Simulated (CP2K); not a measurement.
# Anisole: C 1s absorption

The C K edge of one free molecule of anisole (C₇H₈O), computed by linear-response time-dependent DFT in CP2K (PBE with 45 % exact exchange, aug-cc-pVDZ basis) at a relaxed geometry; the core level is corrected by the GW2X method. Each line is drawn as a Gaussian of 0.4 eV full width. Dashed lines mark the ionisation thresholds.

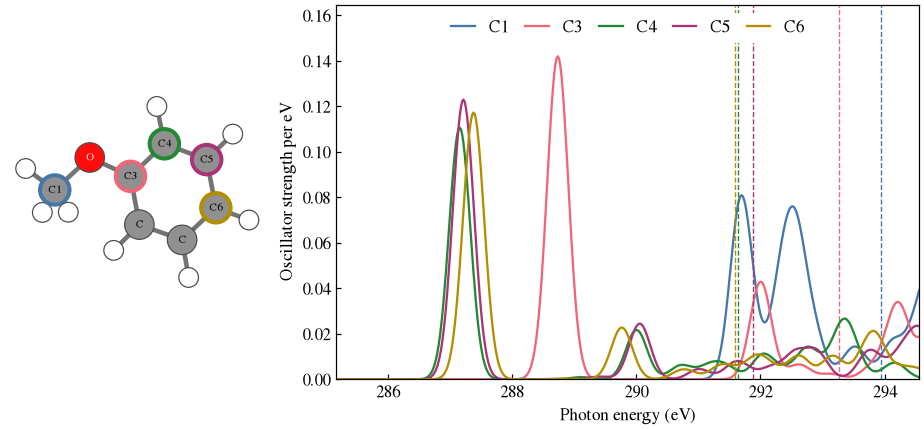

The first maxima lie at 287.2 eV for C4 (bonded to two C and H), 287.2 eV for C5 (bonded to two C and H), 287.4 eV for C6 (bonded to two C and H), 288.7 eV for C3 (bonded to two C and O) and 291.7 eV for C1 (bonded to O and three H). The level of C1 is the deepest: its ionisation energy, 293.9 eV, exceeds that of C6 by 2.3 eV. C4 and C5 stand for several atoms each with the same bonds; the curves are for one atom. Against measured spectra such C 1s lines come out up to 2.5 eV too high, by how much varies from molecule to molecule. Vibrations aren't included. Above the threshold the continuum is cut into single lines by the finite basis, so their positions mean little.

Run time: 62 s on 2 threads of Arm Neoverse V2, shared host (CP2K, core-level spectrum, PBEh(45%), all-electron, C7H8O, 16 atoms, basis aug-cc-pVDZ).
